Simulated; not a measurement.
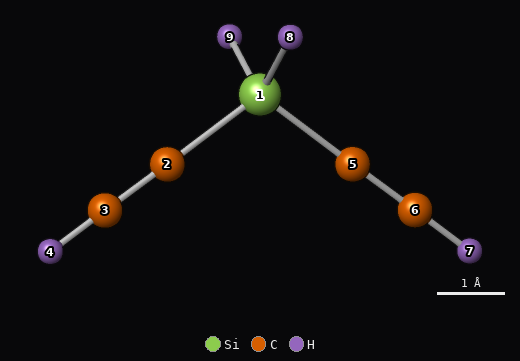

**Figure 1.** The starting structure (ball-and-stick view, seen at a tilt; atoms are numbered from 1 in the order of the input). Bond lengths as drawn: C–C 1.23 Å, C–H 1.08 Å, C–Si 1.84 Å and H–Si 1.50 Å.

## Geometry relaxation of C4H4Si

- system: C4H4Si (Si(CCH)2H2)
- method: RHF-MP2, frozen core/def2-SVP

Figures and captions count atoms from 1; the log counts them from 0 in places.

### The input
```yaml
crystal:
  periodic: [false, false, false]
  atoms:
    - { symbol: Si, position_ang: [-0.78905, -0.004667, -0.53634] }
    - { symbol: C, position_ang: [-0.765823, -0.025906, 1.300666] }
    - { symbol: C, position_ang: [-0.761872, -0.040901, 2.52882] }
    - { symbol: H, position_ang: [-0.750351, -0.052896, 3.611386] }
    - { symbol: C, position_ang: [0.928013, 0.027712, -1.189198] }
    - { symbol: C, position_ang: [2.070687, 0.048321, -1.639174] }
    - { symbol: H, position_ang: [3.081382, 0.066949, -2.026954] }
    - { symbol: H, position_ang: [-1.524221, 1.215582, -1.010182] }
    - { symbol: H, position_ang: [-1.488774, -1.234183, -1.039023] }
basis:
  gaussian: { orbitals: def2-SVP }
hamiltonian:
  xc: hf
output:
  forces: true
correlation:
  method: mp2
relax:
  f_tol: 0.003
  max_steps: 120
```

Machine: 1 thread of Arm Neoverse N1, 98 GiB of memory available, shared host.

Command:
```bash
dft run input.yaml --threads 1 --pin off --max-ram 2560MiB --backend cpu --events-out ev --progress --plain --runs-dir out
```

### The program's output
```
The last accepted step is kept in [file] (removed where the run ends without a failure and the disk answers)
Engine: dft, aarch64-unknown-linux-gnu
Functional definition: HF
  exchange = exact_x
  correlation = 0
these checks for a lower state are left out or cut short: cluster_reference
1049 factors; integrals over basis functions are off by at most 3.8e-4 eV
mean field evaluation 1: about -12035.7552 eV, gradient 2.8e1 eV
mean field evaluation 2: about -12035.8756 eV, gradient 2.8e1 eV
mean field evaluation 4: about -12038.5719 eV, gradient 2.5e0 eV
mean field evaluation 8: about -12038.6021 eV, gradient 2.4e-4 eV
mean field -12038.60209025 eV, -442.4104667591 hartree, gradient 1.6e-6 eV, S^2 0.000000; 0 other end points of the search recorded, 0 dependent functions left out
9 core orbitals not correlated: weight in the atoms' cores, before any rotation towards them, 1.000 or more for the frozen orbitals, at most 0.000 for the correlated occupied ones
reference -12038.60209025 eV, -442.4104667591 hartree; 12, 12 occupied and 73, 73 virtual orbitals, 1049 factors
second order -16.18673874 eV of doubles, -0.00000000 eV of singles
the calculation of the forces begins
relax step   1: F+E_penalty+E_count = -12054.78882899 eV  Δ(F+E_penalty+E_count) = +0.000e0 eV  max|allowed force component| = 8.114e-1 eV/Å  Δτ_max = 0.0000 Å  (65 SCF iters, accepted)
these checks for a lower state are left out or cut short: starts, cluster_reference, orbital_swaps, neighbouring_geometries, increment
1049 factors; integrals over basis functions are off by at most 3.9e-4 eV
mean field evaluation 16: about -12038.4897 eV, gradient 1.5e0 eV
mean field -12038.58219485 eV, -442.4097356165 hartree, gradient 2.2e-6 eV, S^2 0.000000; 0 other end points of the search recorded, 0 dependent functions left out
9 core orbitals not correlated: weight in the atoms' cores, before any rotation towards them, 1.000 or more for the frozen orbitals, at most 0.000 for the correlated occupied ones
reference -12038.58219485 eV, -442.4097356165 hartree; 12, 12 occupied and 73, 73 virtual orbitals, 1049 factors
second order -16.22098407 eV of doubles, -0.00000000 eV of singles
the calculation of the forces begins
relax step   2: F+E_penalty+E_count = -12054.80317892 eV  Δ(F+E_penalty+E_count) = -1.435e-2 eV  max|allowed force component| = 8.814e-2 eV/Å  Δτ_max = 0.0157 Å  (53 SCF iters, accepted)
these checks for a lower state are left out or cut short: starts, cluster_reference, orbital_swaps, neighbouring_geometries, increment
1049 factors; integrals over basis functions are off by at most 3.9e-4 eV
mean field evaluation 32: about -12038.5832 eV, gradient 2.8e-6 eV
mean field -12038.58319703 eV, -442.4097724462 hartree, gradient 2.8e-6 eV, S^2 0.000000; 0 other end points of the search recorded, 0 dependent functions left out
9 core orbitals not correlated: weight in the atoms' cores, before any rotation towards them, 1.000 or more for the frozen orbitals, at most 0.000 for the correlated occupied ones
reference -12038.58319703 eV, -442.4097724462 hartree; 12, 12 occupied and 73, 73 virtual orbitals, 1049 factors
second order -16.22041373 eV of doubles, -0.00000000 eV of singles
the calculation of the forces begins
relax step   3: F+E_penalty+E_count = -12054.80361077 eV  Δ(F+E_penalty+E_count) = -4.319e-4 eV  max|allowed force component| = 1.503e-2 eV/Å  Δτ_max = 0.0046 Å  (38 SCF iters, accepted)
these checks for a lower state are left out or cut short: starts, cluster_reference, orbital_swaps, neighbouring_geometries, increment
1049 factors; integrals over basis functions are off by at most 3.9e-4 eV
mean field -12038.58339055 eV, -442.4097795578 hartree, gradient 2.9e-6 eV, S^2 0.000000; 0 other end points of the search recorded, 0 dependent functions left out
9 core orbitals not correlated: weight in the atoms' cores, before any rotation towards them, 1.000 or more for the frozen orbitals, at most 0.000 for the correlated occupied ones
reference -12038.58339055 eV, -442.4097795578 hartree; 12, 12 occupied and 73, 73 virtual orbitals, 1049 factors
second order -16.22023507 eV of doubles, -0.00000000 eV of singles
the calculation of the forces begins
relax step   4: F+E_penalty+E_count = -12054.80362562 eV  Δ(F+E_penalty+E_count) = -1.485e-5 eV  max|allowed force component| = 1.231e-2 eV/Å  Δτ_max = 0.0009 Å  (36 SCF iters, accepted)
these checks for a lower state are left out or cut short: starts, cluster_reference, orbital_swaps, neighbouring_geometries, increment
1049 factors; integrals over basis functions are off by at most 3.9e-4 eV
mean field -12038.58328065 eV, -442.4097755192 hartree, gradient 2.5e-6 eV, S^2 0.000000; 0 other end points of the search recorded, 0 dependent functions left out
9 core orbitals not correlated: weight in the atoms' cores, before any rotation towards them, 1.000 or more for the frozen orbitals, at most 0.000 for the correlated occupied ones
reference -12038.58328065 eV, -442.4097755192 hartree; 12, 12 occupied and 73, 73 virtual orbitals, 1049 factors
second order -16.22038957 eV of doubles, -0.00000000 eV of singles
the calculation of the forces begins
relax step   5: F+E_penalty+E_count = -12054.80367022 eV  Δ(F+E_penalty+E_count) = -4.460e-5 eV  max|allowed force component| = 1.641e-3 eV/Å  Δτ_max = 0.0053 Å  (39 SCF iters, accepted)
these checks for a lower state are left out or cut short: cluster_reference
1049 factors; integrals over basis functions are off by at most 3.9e-4 eV
mean field evaluation 64: about -12038.5833 eV, gradient 1.7e-6 eV
```

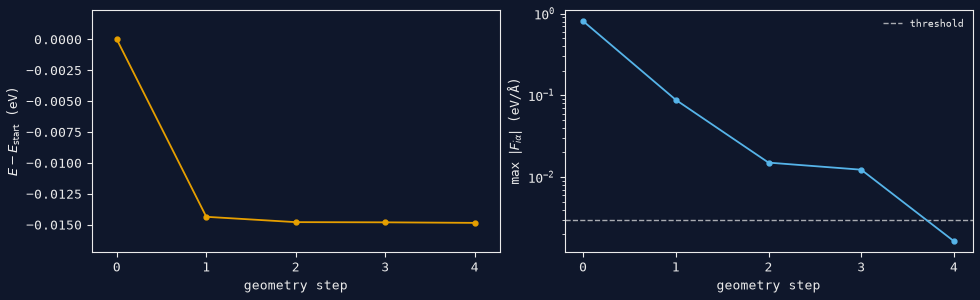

**Figure 2.** Progress of the relaxation, step by step (the first geometry is step 0 here and step 1 in the log).

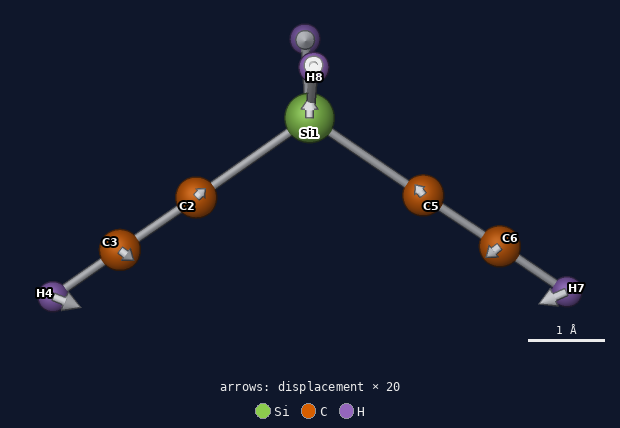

**Figure 3.** The starting structure with the displacements as white arrows, magnified 20 times (ball-and-stick view, seen at a tilt). The two geometries are laid on each other by the best rigid fit. The largest moves after the best rigid fit, 0.021 Å, are those of H4 and H7. By element the largest moves are H 0.021 Å, Si 0.015 Å, C 0.012 Å. Among the contacts that change: Si1–H8 1.501 → 1.479 Å, C3–H4 1.083 → 1.075 Å, C2–C3 1.228 → 1.234 Å. After 4 geometry steps the energy has fallen by 0.015 eV. The largest force component goes from 0.81 to 0.0016 eV/Å. (Atoms are counted from 1 in the order of the input.)

```
mean field -12038.58328065 eV, -442.4097755192 hartree, gradient 2.5e-6 eV, S^2 0.000000; 1 other end points of the search recorded, 0 dependent functions left out
9 core orbitals not correlated: weight in the atoms' cores, before any rotation towards them, 1.000 or more for the frozen orbitals, at most 0.000 for the correlated occupied ones
reference -12038.58328065 eV, -442.4097755192 hartree; 12, 12 occupied and 73, 73 virtual orbitals, 1049 factors
second order -16.22038957 eV of doubles, -0.00000000 eV of singles
the calculation of the forces begins
Total energy: -12054.80367022 eV, -443.0058638412 hartree
Atom 0 at    -0.801323    -0.004884    -0.544757 Å, force     0.000362     0.000018     0.000246 eV/Å
Atom 1 at    -0.767484    -0.025953     1.291600 Å, force     0.000179    -0.000009     0.000892 eV/Å
Atom 2 at    -0.750313    -0.040271     2.524995 Å, force     0.000113     0.000011    -0.001641 eV/Å
Atom 3 at    -0.733108    -0.052728     3.599894 Å, force     0.000376     0.000046    -0.000269 eV/Å
Atom 4 at     0.918551     0.027016    -1.188814 Å, force     0.000865    -0.000069    -0.000321 eV/Å
Atom 5 at     2.071610     0.048378    -1.626720 Å, force    -0.001436     0.000022     0.000816 eV/Å
Atom 6 at     3.077333     0.066995    -2.006240 Å, force    -0.000106     0.000002     0.000444 eV/Å
Atom 7 at    -1.524747     1.197931    -1.010847 Å, force    -0.000143    -0.000866    -0.000043 eV/Å
Atom 8 at    -1.490528    -1.216473    -1.039110 Å, force    -0.000209     0.000845    -0.000124 eV/Å
Dipole moment:     0.111695     0.000656     0.075925 e Å
Checks for a lower state left out: cluster_reference
```

### Trajectory as extended XYZ (Å, eV, eV/Å), 5 frames, from step=1 to step=5
```
9
Properties=species:S:1:pos:R:3:forces:R:3 step=1 energy=-12054.78883
Si   -0.7891   -0.0047   -0.5363   -0.3877  -0.0020  -0.2632
C    -0.7658   -0.0259    1.3007    0.0129   0.0053  -0.5400
C    -0.7619   -0.0409    2.5288    0.0204  -0.0066   0.8114
H    -0.7504   -0.0529    3.6114   -0.0109   0.0019  -0.3057
C     0.9280    0.0277   -1.1892   -0.4985  -0.0106   0.2076
C     2.0707    0.0483   -1.6392    0.7631   0.0151  -0.2765
H     3.0814    0.0669   -2.0270   -0.2886  -0.0056   0.1011
H    -1.5242    1.2156   -1.0102    0.1997  -0.3428   0.1285
H    -1.4888   -1.2342   -1.0390    0.1896   0.3453   0.1367
9
Properties=species:S:1:pos:R:3:forces:R:3 step=2 energy=-12054.80318
Si   -0.7963   -0.0047   -0.5413   -0.0881  -0.0001  -0.0594
C    -0.7655   -0.0258    1.2948   -0.0052  -0.0013  -0.0092
C    -0.7567   -0.0408    2.5281    0.0136   0.0019   0.0593
H    -0.7420   -0.0528    3.6043   -0.0055  -0.0007  -0.0490
C     0.9226    0.0275   -1.1869   -0.0116  -0.0014  -0.0047
C     2.0720    0.0483   -1.6341    0.0613   0.0022  -0.0057
H     3.0779    0.0668   -2.0165   -0.0480  -0.0012   0.0118
H    -1.5234    1.1999   -1.0100    0.0427  -0.0612   0.0277
H    -1.4885   -1.2185   -1.0384    0.0408   0.0618   0.0292
9
Properties=species:S:1:pos:R:3:forces:R:3 step=3 energy=-12054.80361
Si   -0.7991   -0.0048   -0.5432    0.0013   0.0004   0.0014
C    -0.7658   -0.0258    1.2929   -0.0098  -0.0014   0.0083
C    -0.7546   -0.0406    2.5263    0.0109   0.0021  -0.0020
H    -0.7386   -0.0527    3.6012   -0.0037  -0.0010   0.0004
C     0.9207    0.0274   -1.1867    0.0031  -0.0009  -0.0150
C     2.0711    0.0483   -1.6315    0.0032   0.0010   0.0139
H     3.0763    0.0668   -2.0122   -0.0013  -0.0003  -0.0045
H    -1.5223    1.1981   -1.0093   -0.0018  -0.0008  -0.0012
H    -1.4876   -1.2167   -1.0376   -0.0019   0.0008  -0.0011
9
Properties=species:S:1:pos:R:3:forces:R:3 step=4 energy=-12054.80363
Si   -0.7993   -0.0048   -0.5433    0.0021   0.0004   0.0019
C    -0.7660   -0.0258    1.2929   -0.0081  -0.0012   0.0026
C    -0.7541   -0.0406    2.5264    0.0096   0.0018  -0.0018
H    -0.7380   -0.0527    3.6013   -0.0033  -0.0009   0.0011
C     0.9206    0.0274   -1.1870   -0.0015  -0.0009  -0.0111
C     2.0713    0.0483   -1.6310    0.0029   0.0009   0.0123
H     3.0766    0.0668   -2.0115   -0.0004  -0.0003  -0.0043
H    -1.5229    1.1977   -1.0097   -0.0006   0.0019  -0.0004
H    -1.4882   -1.2162   -1.0380   -0.0007  -0.0019  -0.0004
9
Properties=species:S:1:pos:R:3:forces:R:3 step=5 energy=-12054.80367
Si   -0.8013   -0.0049   -0.5448    0.0004   0.0000   0.0002
C    -0.7675   -0.0260    1.2916    0.0002   0.0000   0.0009
C    -0.7503   -0.0403    2.5250    0.0001   0.0000  -0.0016
H    -0.7331   -0.0527    3.5999    0.0004   0.0000  -0.0003
C     0.9186    0.0270   -1.1888    0.0009  -0.0001  -0.0003
C     2.0716    0.0484   -1.6267   -0.0014   0.0000   0.0008
H     3.0773    0.0670   -2.0062   -0.0001   0.0000   0.0004
H    -1.5247    1.1979   -1.0108   -0.0001  -0.0009   0.0000
H    -1.4905   -1.2165   -1.0391   -0.0002   0.0008  -0.0001
```

### Results in brief

| quantity | value |
| --- | --- |
| outcome | converged |
| total energy | −12054.8037 eV |
| mean-field energy | −12038.5833 eV |
| largest force (length of the vector) at the end | 0.002 eV/Å |
| wall time | 38 s |
| peak memory | 0.21 GiB |
